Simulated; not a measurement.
# Geometry relaxation of Si$_{12}$H$_{4}$N$_{16}$O$_{3}$F$_{4}$ (part 2 of 4)

Continued. System: Si$_{12}$H$_{4}$N$_{16}$O$_{3}$F$_{4}$ (slab, 39 atoms in the cell). Method: DFT PBE+D3(BJ), scalar-relativistic, plane waves, PAW; cutoff 420 eV, 3×2×1 k-mesh, Gaussian smearing of 0.05 eV. The structure derives from an entry of the Crystallography Open Database. The run did not end well. The input holds or restrains some coordinates. It belongs to a series of runs on one base structure; here: 1 O3 a cell, tilted, over a bridge F-F site.

## The program's output, continued
```
SCF iter   1: F=—  HF=-18803.244567 eV  |F-HF|=—  |Δ(HF+E_count)|=         —  Δρ=1.86e-2  dr2=1.98e0  ethr=1.11e-3  p=-0.194 e·Å  D=-2.75e-2 V/Å  ΔV_dip=0.79 eV  dr2_dipole=2.07e-2  V_vac-E_F(+/−)=6.46/5.67 eV  ⟨swp⟩=1.0  Hψ=1938  notcnv=0  defer=60
efield: sawtooth ramp at fractional position 0.9796 (handed on by an earlier solve), width 0.0400; the density the first Hamiltonian is built on has a dipole p = -0.194 e·Å; the dipole correction subtracts the counter field D = -2.75e-2 V/Å, which shifts the + side's vacuum level by +0.79 eV against the − side's; the planar-averaged density in the ramp window peaks in size at 7.6e-7 e/Å³
preconditioner: auto → LDOS  [insulator: Δε(μ)=0.180 eV  Ē_g=13.671 eV  σ=0.050 eV  W_gap=0.99  n_scr=152 (ndim 8)  ℏωp=13.5 eV  f_vac=0.650  D(μ)=0.73/eV (n_scr^D=2)  ε∞_Penn≈2.0  β→1.0]
SCF iter   2: F=—  HF=-18802.951324 eV  |F-HF|=—  |Δ(HF+E_count)|=   2.93e-1  Δρ=6.09e-3  dr2=2.28e-1  ethr=1.11e-3  p=-0.189 e·Å  D=-2.67e-2 V/Å  ΔV_dip=0.77 eV  dr2_dipole=4.60e-5  V_vac-E_F(+/−)=6.40/5.63 eV  ⟨swp⟩=2.0  Hψ=767  notcnv=0  defer=60
preconditioner: auto → Resta (q_TF=auto, 1.964 Å⁻¹)  ε∞=2.0  [insulator: Δε(μ)=0.257 eV  Ē_g=13.675 eV  σ=0.050 eV  W_gap=1.00  n_scr=152 (ndim 8)  ℏωp=13.5 eV  f_vac=0.650  D(μ)=0.02/eV (n_scr^D=0)  ε∞_Penn≈2.0  vacuum switching on, ρ_ref=1.4e-2 e/Å³  β→0.5]
SCF iter   3: F=—  HF=-18803.038079 eV  |F-HF|=—  |Δ(HF+E_count)|=   8.68e-2  Δρ=1.04e-2  dr2=4.85e0  ethr=1.28e-4  p=-0.135 e·Å  D=-1.91e-2 V/Å  ΔV_dip=0.55 eV  dr2_dipole=1.83e0  V_vac-E_F(+/−)=6.34/5.79 eV  ⟨swp⟩=2.0  Hψ=976  notcnv=0  defer=114  recentre
SCF iter   4: F=—  HF=-18802.992446 eV  |F-HF|=—  |Δ(HF+E_count)|=   4.56e-2  Δρ=2.28e-3  dr2=2.82e-2  ethr=1.28e-4  p=-0.252 e·Å  D=-3.57e-2 V/Å  ΔV_dip=1.03 eV  dr2_dipole=6.08e-3  V_vac-E_F(+/−)=6.54/5.51 eV  ⟨swp⟩=2.5  Hψ=644  notcnv=0  defer=114
SCF iter   5: F=—  HF=-18803.020574 eV  |F-HF|=—  |Δ(HF+E_count)|=   2.81e-2  Δρ=1.11e-3  dr2=2.44e-2  ethr=1.58e-5  p=-0.273 e·Å  D=-3.86e-2 V/Å  ΔV_dip=1.11 eV  dr2_dipole=7.28e-3  V_vac-E_F(+/−)=6.57/5.46 eV  ⟨swp⟩=2.0  Hψ=967  notcnv=0  defer=115
SCF iter   6: F=—  HF=-18803.027242 eV  |F-HF|=—  |Δ(HF+E_count)|=   6.67e-3  Δρ=7.69e-4  dr2=2.37e-2  ethr=1.37e-5  p=-0.286 e·Å  D=-4.05e-2 V/Å  ΔV_dip=1.17 eV  dr2_dipole=9.13e-3  V_vac-E_F(+/−)=6.60/5.44 eV  ⟨swp⟩=2.0  Hψ=750  notcnv=0  defer=115
SCF iter   7: F=—  HF=-18803.026172 eV  |F-HF|=—  |Δ(HF+E_count)|=   1.07e-3  Δρ=6.86e-4  dr2=1.98e-2  ethr=1.33e-5  p=-0.277 e·Å  D=-3.93e-2 V/Å  ΔV_dip=1.13 eV  dr2_dipole=6.85e-3  V_vac-E_F(+/−)=6.59/5.45 eV  ⟨swp⟩=1.8  Hψ=382  notcnv=0  defer=115
SCF iter   8: F=—  HF=-18803.024639 eV  |F-HF|=—  |Δ(HF+E_count)|=   1.53e-3  Δρ=5.81e-4  dr2=1.59e-2  ethr=1.11e-5  p=-0.267 e·Å  D=-3.78e-2 V/Å  ΔV_dip=1.09 eV  dr2_dipole=6.01e-3  V_vac-E_F(+/−)=6.57/5.48 eV  ⟨swp⟩=1.0  Hψ=379  notcnv=0  defer=115
SCF iter   9: F=—  HF=-18803.022803 eV  |F-HF|=—  |Δ(HF+E_count)|=   1.84e-3  Δρ=5.24e-4  dr2=1.26e-2  ethr=8.93e-6  p=-0.253 e·Å  D=-3.58e-2 V/Å  ΔV_dip=1.03 eV  dr2_dipole=4.56e-3  V_vac-E_F(+/−)=6.54/5.51 eV  ⟨swp⟩=1.2  Hψ=574  notcnv=0  defer=106
SCF iter  10: F=—  HF=-18803.020976 eV  |F-HF|=—  |Δ(HF+E_count)|=   1.83e-3  Δρ=4.44e-4  dr2=9.65e-3  ethr=7.07e-6  p=-0.239 e·Å  D=-3.38e-2 V/Å  ΔV_dip=0.97 eV  dr2_dipole=3.72e-3  V_vac-E_F(+/−)=6.52/5.55 eV  ⟨swp⟩=1.0  Hψ=433  notcnv=0  defer=107
SCF iter  11: F=—  HF=-18803.018649 eV  |F-HF|=—  |Δ(HF+E_count)|=   2.33e-3  Δρ=3.54e-4  dr2=5.61e-3  ethr=5.42e-6  p=-0.217 e·Å  D=-3.07e-2 V/Å  ΔV_dip=0.88 eV  dr2_dipole=2.00e-3  V_vac-E_F(+/−)=6.48/5.60 eV  ⟨swp⟩=1.0  Hψ=381  notcnv=0  defer=107
SCF iter  12: F=—  HF=-18803.016354 eV  |F-HF|=—  |Δ(HF+E_count)|=   2.29e-3  Δρ=2.35e-4  dr2=1.23e-3  ethr=3.15e-6  p=-0.183 e·Å  D=-2.59e-2 V/Å  ΔV_dip=0.75 eV  dr2_dipole=1.52e-4  V_vac-E_F(+/−)=6.42/5.68 eV  ⟨swp⟩=2.0  Hψ=628  notcnv=0  defer=103
SCF iter  13: F=—  HF=-18803.020981 eV  |F-HF|=—  |Δ(HF+E_count)|=   4.63e-3  Δρ=2.75e-3  dr2=3.51e-1  ethr=6.92e-7  p=-0.157 e·Å  D=-2.23e-2 V/Å  ΔV_dip=0.64 eV  dr2_dipole=1.32e-1  V_vac-E_F(+/−)=6.37/5.73 eV  ⟨swp⟩=2.0  Hψ=806  notcnv=0  defer=105  recentre
SCF iter  14: F=—  HF=-18803.020018 eV  |F-HF|=—  |Δ(HF+E_count)|=   9.63e-4  Δρ=4.10e-4  dr2=7.88e-3  ethr=6.92e-7  p=-0.230 e·Å  D=-3.25e-2 V/Å  ΔV_dip=0.94 eV  dr2_dipole=2.95e-3  V_vac-E_F(+/−)=6.50/5.57 eV  ⟨swp⟩=3.0  Hψ=971  notcnv=0  defer=105
SCF iter  15: F=—  HF=-18803.017829 eV  |F-HF|=—  |Δ(HF+E_count)|=   2.19e-3  Δρ=3.06e-4  dr2=4.43e-3  ethr=6.92e-7  p=-0.206 e·Å  D=-2.92e-2 V/Å  ΔV_dip=0.84 eV  dr2_dipole=1.67e-3  V_vac-E_F(+/−)=6.46/5.62 eV  ⟨swp⟩=2.0  Hψ=847  notcnv=0  defer=105
SCF iter  16: F=—  HF=-18803.017401 eV  |F-HF|=—  |Δ(HF+E_count)|=   4.28e-4  Δρ=2.80e-4  dr2=3.70e-3  ethr=6.92e-7  p=-0.200 e·Å  D=-2.84e-2 V/Å  ΔV_dip=0.82 eV  dr2_dipole=1.40e-3  V_vac-E_F(+/−)=6.45/5.63 eV  ⟨swp⟩=1.0  Hψ=386  notcnv=0  defer=105
SCF iter  17: F=—  HF=-18803.016580 eV  |F-HF|=—  |Δ(HF+E_count)|=   8.21e-4  Δρ=2.02e-4  dr2=1.91e-3  ethr=6.92e-7  p=-0.187 e·Å  D=-2.65e-2 V/Å  ΔV_dip=0.76 eV  dr2_dipole=7.18e-4  V_vac-E_F(+/−)=6.42/5.66 eV  ⟨swp⟩=2.0  Hψ=433  notcnv=0  defer=105
SCF iter  18: F=—  HF=-18803.016308 eV  |F-HF|=—  |Δ(HF+E_count)|=   2.72e-4  Δρ=1.41e-4  dr2=9.43e-4  ethr=6.92e-7  p=-0.173 e·Å  D=-2.46e-2 V/Å  ΔV_dip=0.71 eV  dr2_dipole=3.53e-4  V_vac-E_F(+/−)=6.40/5.69 eV  ⟨swp⟩=2.0  Hψ=426  notcnv=0  defer=105
SCF iter  19: F=—  HF=-18803.016290 eV  |F-HF|=—  |Δ(HF+E_count)|=   1.85e-5  Δρ=8.21e-5  dr2=2.94e-4  ethr=5.30e-7  p=-0.179 e·Å  D=-2.54e-2 V/Å  ΔV_dip=0.73 eV  dr2_dipole=1.04e-4  V_vac-E_F(+/−)=6.41/5.68 eV  ⟨swp⟩=1.0  Hψ=386  notcnv=0  defer=105
SCF iter  20: F=—  HF=-18803.016282 eV  |F-HF|=—  |Δ(HF+E_count)|=   7.19e-6  Δρ=7.12e-5  dr2=2.28e-4  ethr=1.65e-7  p=-0.179 e·Å  D=-2.54e-2 V/Å  ΔV_dip=0.73 eV  dr2_dipole=8.45e-5  V_vac-E_F(+/−)=6.41/5.68 eV  ⟨swp⟩=1.0  Hψ=420  notcnv=0  defer=105
SCF iter  21: F=—  HF=-18803.016269 eV  |F-HF|=—  |Δ(HF+E_count)|=   1.30e-5  Δρ=5.48e-5  dr2=1.41e-4  ethr=1.28e-7  p=-0.175 e·Å  D=-2.48e-2 V/Å  ΔV_dip=0.72 eV  dr2_dipole=5.52e-5  V_vac-E_F(+/−)=6.40/5.69 eV  ⟨swp⟩=1.0  Hψ=386  notcnv=0  defer=105
SCF iter  22: F=-18803.016229 eV  HF=-18803.016262 eV  |F-HF|=3.35e-5  |Δ(HF+E_count)|=   7.06e-6  Δρ=2.46e-5  dr2=2.56e-5  ethr=5.62e-8  p=-0.177 e·Å  D=-2.51e-2 V/Å  ΔV_dip=0.72 eV  dr2_dipole=8.77e-6  V_vac-E_F(+/−)=6.41/5.68 eV  ⟨swp⟩=25.8  Hψ=5638  notcnv=0
SCF 2 converged in 22 iterations: F = -18803.016229 eV  dr2 = 2.56e-5
[... from here on the iterations of each SCF are left out, up to the last one ...]
relax step   2: F+E_penalty+E_count = -18803.01622887 eV  Δ(F+E_penalty+E_count) = -1.322e-1 eV  max|allowed force component| = 1.752e0 eV/Å  Δτ_max = 0.1919 Å  (22 SCF iters, dr2 threshold 1.00e-4 eV, accepted)
[... from here on the SCF iterations and repeated set-up lines of each step are left out, up to the last step ...]
SCF 3 converged in 23 iterations: F = -18803.091407 eV  dr2 = 1.92e-7
relax step   3: F+E_penalty+E_count = -18803.09140675 eV  Δ(F+E_penalty+E_count) = -7.518e-2 eV  max|allowed force component| = 8.698e-1 eV/Å  Δτ_max = 0.1917 Å  (23 SCF iters, dr2 threshold 1.00e-4 eV, accepted)
SCF 4 converged in 26 iterations: F = -18803.118599 eV  dr2 = 2.97e-8
relax step   4: F+E_penalty+E_count = -18803.11859873 eV  Δ(F+E_penalty+E_count) = -2.719e-2 eV  max|allowed force component| = 6.686e-1 eV/Å  Δτ_max = 0.1945 Å  (26 SCF iters, dr2 threshold 1.00e-4 eV, accepted)
SCF 5 converged in 17 iterations: F = -18803.131170 eV  dr2 = 5.67e-5
relax step   5: F+E_penalty+E_count = -18803.13117021 eV  Δ(F+E_penalty+E_count) = -1.257e-2 eV  max|allowed force component| = 8.345e-2 eV/Å  Δτ_max = 0.1586 Å  (17 SCF iters, dr2 threshold 1.00e-4 eV, accepted)
SCF 6 converged in 5 iterations: F = -18803.131243 eV  dr2 = 3.41e-8
relax step   6: F+E_penalty+E_count = -18803.13124306 eV  Δ(F+E_penalty+E_count) = -7.285e-5 eV  max|allowed force component| = 8.093e-2 eV/Å  Δτ_max = 0.0000 Å  (5 SCF iters, accepted)
SCF 7 converged in 13 iterations: F = -18803.133096 eV  dr2 = 1.48e-9
relax step   7: F+E_penalty+E_count = -18803.13309584 eV  Δ(F+E_penalty+E_count) = -1.853e-3 eV  max|allowed force component| = 1.465e-1 eV/Å  Δτ_max = 0.1070 Å  (13 SCF iters, accepted)
SCF 8 converged in 7 iterations: F = -18803.134256 eV  dr2 = 9.22e-6
relax step   8: F+E_penalty+E_count = -18803.13425578 eV  Δ(F+E_penalty+E_count) = -1.160e-3 eV  max|allowed force component| = 7.298e-2 eV/Å  Δτ_max = 0.0506 Å  (7 SCF iters, dr2 threshold 2.02e-5 eV, accepted)
SCF 9 converged in 10 iterations: F = -18803.135235 eV  dr2 = 2.20e-8
relax step   9: F+E_penalty+E_count = -18803.13523524 eV  Δ(F+E_penalty+E_count) = -9.795e-4 eV  max|allowed force component| = 5.992e-2 eV/Å  Δτ_max = 0.0722 Å  (10 SCF iters, accepted)
SCF 10 converged in 12 iterations: F = -18803.134792 eV  dr2 = 1.70e-8
relax step  10: F+E_penalty+E_count = -18803.13479243 eV  Δ(F+E_penalty+E_count) = +4.428e-4 eV  max|allowed force component| = 3.575e-1 eV/Å  Δτ_max = 0.1439 Å  (12 SCF iters, rejected (line search))
SCF 11 converged in 10 iterations: F = -18803.136688 eV  dr2 = 4.42e-8
relax step  11: F+E_penalty+E_count = -18803.13668834 eV  Δ(F+E_penalty+E_count) = -1.453e-3 eV  max|allowed force component| = 6.546e-2 eV/Å  Δτ_max = 0.0705 Å  (10 SCF iters, accepted)
SCF 12 converged in 8 iterations: F = -18803.136596 eV  dr2 = 2.77e-6
relax step  12: F+E_penalty+E_count = -18803.13659646 eV  Δ(F+E_penalty+E_count) = +9.188e-5 eV  max|allowed force component| = 3.036e-1 eV/Å  Δτ_max = 0.0976 Å  (8 SCF iters, dr2 threshold 2.89e-6 eV, rejected (line search))
SCF 13 converged in 11 iterations: F = -18803.137373 eV  dr2 = 2.84e-8
relax step  13: F+E_penalty+E_count = -18803.13737292 eV  Δ(F+E_penalty+E_count) = -6.846e-4 eV  max|allowed force component| = 5.152e-2 eV/Å  Δτ_max = 0.0465 Å  (11 SCF iters, accepted)
SCF 14 converged in 8 iterations: F = -18803.138203 eV  dr2 = 7.14e-7
relax step  14: F+E_penalty+E_count = -18803.13820279 eV  Δ(F+E_penalty+E_count) = -8.299e-4 eV  max|allowed force component| = 7.600e-2 eV/Å  Δτ_max = 0.0483 Å  (8 SCF iters, dr2 threshold 1.64e-6 eV, accepted)
SCF 15 converged in 8 iterations: F = -18803.138575 eV  dr2 = 1.97e-6
relax step  15: F+E_penalty+E_count = -18803.13857518 eV  Δ(F+E_penalty+E_count) = -3.724e-4 eV  max|allowed force component| = 2.441e-1 eV/Å  Δτ_max = 0.0725 Å  (8 SCF iters, dr2 threshold 3.58e-6 eV, accepted)
SCF 16 converged in 7 iterations: F = -18803.139566 eV  dr2 = 1.42e-5
relax step  16: F+E_penalty+E_count = -18803.13956592 eV  Δ(F+E_penalty+E_count) = -9.907e-4 eV  max|allowed force component| = 2.001e-1 eV/Å  Δτ_max = 0.0702 Å  (7 SCF iters, dr2 threshold 5.96e-5 eV, accepted)
SCF 17 converged in 7 iterations: F = -18803.141328 eV  dr2 = 1.48e-5
relax step  17: F+E_penalty+E_count = -18803.14132799 eV  Δ(F+E_penalty+E_count) = -1.762e-3 eV  max|allowed force component| = 1.350e-1 eV/Å  Δτ_max = 0.0622 Å  (7 SCF iters, dr2 threshold 2.69e-5 eV, accepted)
SCF 18 converged in 7 iterations: F = -18803.141779 eV  dr2 = 8.54e-7
relax step  18: F+E_penalty+E_count = -18803.14177858 eV  Δ(F+E_penalty+E_count) = -4.506e-4 eV  max|allowed force component| = 1.056e-1 eV/Å  Δτ_max = 0.0212 Å  (7 SCF iters, dr2 threshold 8.29e-6 eV, accepted)
SCF 19 converged in 7 iterations: F = -18803.143333 eV  dr2 = 1.40e-6
relax step  19: F+E_penalty+E_count = -18803.14333289 eV  Δ(F+E_penalty+E_count) = -1.554e-3 eV  max|allowed force component| = 2.267e-1 eV/Å  Δτ_max = 0.1081 Å  (7 SCF iters, dr2 threshold 5.07e-6 eV, accepted)
SCF 20 converged in 8 iterations: F = -18803.141597 eV  dr2 = 2.00e-6
relax step  20: F+E_penalty+E_count = -18803.14159667 eV  Δ(F+E_penalty+E_count) = +1.736e-3 eV  max|allowed force component| = 4.698e-1 eV/Å  Δτ_max = 0.1182 Å  (8 SCF iters, dr2 threshold 3.14e-5 eV, rejected (line search))
SCF 21 converged in 11 iterations: F = -18803.145093 eV  dr2 = 6.80e-8
relax step  21: F+E_penalty+E_count = -18803.14509275 eV  Δ(F+E_penalty+E_count) = -1.760e-3 eV  max|allowed force component| = 1.286e-1 eV/Å  Δτ_max = 0.0591 Å  (11 SCF iters, accepted)
SCF iter   1: F=—  HF=-18803.179071 eV  |F-HF|=—  |Δ(HF+E_count)|=         —  Δρ=7.16e-3  dr2=1.77e-1  ethr=1.54e-3  p=-0.106 e·Å  D=-1.50e-2 V/Å  ΔV_dip=0.43 eV  dr2_dipole=2.19e-4  V_vac-E_F(+/−)=6.14/5.70 eV  ⟨swp⟩=3.0  Hψ=1069  notcnv=0  defer=96
efield: sawtooth ramp at fractional position 0.9796 (handed on by an earlier solve), width 0.0400; the density the first Hamiltonian is built on has a dipole p = -0.106 e·Å; the dipole correction subtracts the counter field D = -1.50e-2 V/Å, which shifts the + side's vacuum level by +0.43 eV against the − side's; the planar-averaged density in the ramp window peaks in size at 1.0e-6 e/Å³
preconditioner: auto → LDOS  [insulator: Δε(μ)=0.145 eV  Ē_g=13.659 eV  σ=0.050 eV  W_gap=0.95  n_scr=152 (ndim 8)  ℏωp=13.5 eV  f_vac=0.648  D(μ)=2.41/eV (n_scr^D=4)  ε∞_Penn≈2.0  β→1.0]
SCF iter   2: F=—  HF=-18803.145999 eV  |F-HF|=—  |Δ(HF+E_count)|=   3.31e-2  Δρ=2.92e-3  dr2=4.20e-2  ethr=9.97e-5  p=-0.104 e·Å  D=-1.48e-2 V/Å  ΔV_dip=0.43 eV  dr2_dipole=8.83e-4  V_vac-E_F(+/−)=6.11/5.69 eV  ⟨swp⟩=2.0  Hψ=973  notcnv=0  defer=118
SCF iter   3: F=—  HF=-18803.145031 eV  |F-HF|=—  |Δ(HF+E_count)|=   9.68e-4  Δρ=6.18e-4  dr2=2.64e-3  ethr=2.36e-5  p=-0.108 e·Å  D=-1.53e-2 V/Å  ΔV_dip=0.44 eV  dr2_dipole=7.00e-5  V_vac-E_F(+/−)=6.14/5.70 eV  ⟨swp⟩=2.0  Hψ=767  notcnv=0  defer=118
SCF iter   4: F=—  HF=-18803.146165 eV  |F-HF|=—  |Δ(HF+E_count)|=   1.13e-3  Δρ=2.45e-4  dr2=6.32e-4  ethr=1.49e-6  p=-0.108 e·Å  D=-1.53e-2 V/Å  ΔV_dip=0.44 eV  dr2_dipole=2.15e-5  V_vac-E_F(+/−)=6.14/5.70 eV  ⟨swp⟩=3.0  Hψ=750  notcnv=0  defer=118
SCF iter   5: F=—  HF=-18803.146769 eV  |F-HF|=—  |Δ(HF+E_count)|=   6.04e-4  Δρ=1.29e-4  dr2=1.54e-4  ethr=3.55e-7  p=-0.108 e·Å  D=-1.53e-2 V/Å  ΔV_dip=0.44 eV  dr2_dipole=3.07e-7  V_vac-E_F(+/−)=6.15/5.70 eV  ⟨swp⟩=2.0  Hψ=726  notcnv=0  defer=118
SCF iter   6: F=—  HF=-18803.146999 eV  |F-HF|=—  |Δ(HF+E_count)|=   2.30e-4  Δρ=7.61e-5  dr2=6.82e-5  ethr=8.67e-8  p=-0.108 e·Å  D=-1.53e-2 V/Å  ΔV_dip=0.44 eV  dr2_dipole=2.69e-7  V_vac-E_F(+/−)=6.15/5.71 eV  ⟨swp⟩=2.0  Hψ=716  notcnv=0  defer=118
SCF iter   7: F=—  HF=-18803.147029 eV  |F-HF|=—  |Δ(HF+E_count)|=   2.99e-5  Δρ=4.72e-5  dr2=2.49e-5  ethr=3.83e-8  p=-0.109 e·Å  D=-1.54e-2 V/Å  ΔV_dip=0.44 eV  dr2_dipole=5.39e-7  V_vac-E_F(+/−)=6.15/5.70 eV  ⟨swp⟩=2.0  Hψ=683  notcnv=0  defer=116
iter 8 did not close the SCF: its close was put off until two iterations running show no level that it waits for move by more than its bar (scf_convergence_deferred on its scf_iter line)
SCF iter   8: F=-18803.147087 eV  HF=-18803.147068 eV  |F-HF|=1.89e-5  |Δ(HF+E_count)|=   3.90e-5  Δρ=2.01e-5  dr2=5.00e-6  ethr=2.99e-9  p=-0.108 e·Å  D=-1.54e-2 V/Å  ΔV_dip=0.44 eV  dr2_dipole=1.78e-7  V_vac-E_F(+/−)=6.15/5.71 eV  ⟨swp⟩=24.5  Hψ=5595  notcnv=0
iter 9 did not close the SCF: its close was put off until two iterations running show no level that it waits for move by more than its bar (scf_convergence_deferred on its scf_iter line)
SCF iter   9: F=-18803.147090 eV  HF=-18803.147083 eV  |F-HF|=7.09e-6  |Δ(HF+E_count)|=   1.49e-5  Δρ=8.87e-6  dr2=7.10e-7  ethr=2.81e-9  p=-0.109 e·Å  D=-1.54e-2 V/Å  ΔV_dip=0.44 eV  dr2_dipole=1.69e-8  V_vac-E_F(+/−)=6.15/5.71 eV  ⟨swp⟩=16.8  Hψ=4710  notcnv=0
SCF iter  10: F=-18803.147090 eV  HF=-18803.147087 eV  |F-HF|=2.96e-6  |Δ(HF+E_count)|=   4.52e-6  Δρ=3.71e-6  dr2=1.48e-7  ethr=3.99e-10  p=-0.109 e·Å  D=-1.54e-2 V/Å  ΔV_dip=0.44 eV  dr2_dipole=8.08e-9  V_vac-E_F(+/−)=6.15/5.71 eV  ⟨swp⟩=15.0  Hψ=4333  notcnv=0
SCF 22 converged in 10 iterations: F = -18803.147090 eV  dr2 = 1.48e-7
relax step  22: F+E_penalty+E_count = -18803.14709030 eV  Δ(F+E_penalty+E_count) = -1.998e-3 eV  max|allowed force component| = 2.011e-1 eV/Å  Δτ_max = 0.0971 Å  (10 SCF iters, dr2 threshold 5.32e-6 eV, accepted)
```

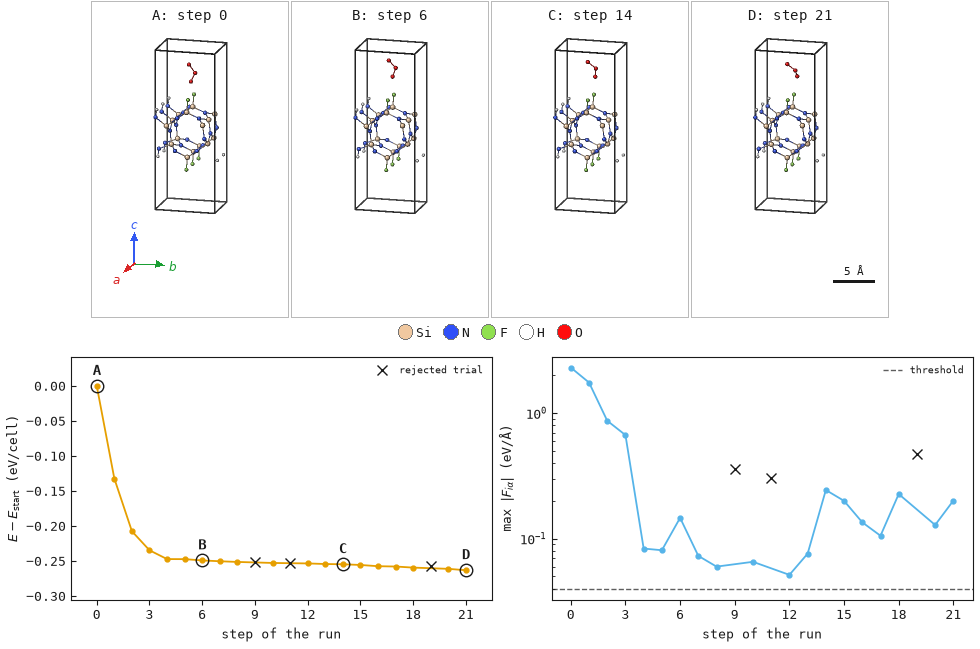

Figure 1. Frames of the restrained relaxation (ball-and-stick view of the cell of the calculation, with the vacuum cut short (origin shifted), seen slightly off an axis) above the curves, on which the letters mark them (the first geometry is step 0 here and step 1 in the log).

Time and hardware: the PBE+D3(BJ) relaxation behind this (39 atoms in its input) was stopped at its time limit after 33 min of wall time on 4 threads of AMD EPYC 7571, with a peak memory of 2.8 GiB. Launch command: `dft run input.yaml --threads 4 --pin off --max-ram 10240MiB --backend cpu --events-out ev --progress --plain --runs-dir out`. The host was shared with other jobs. The program was a development build.
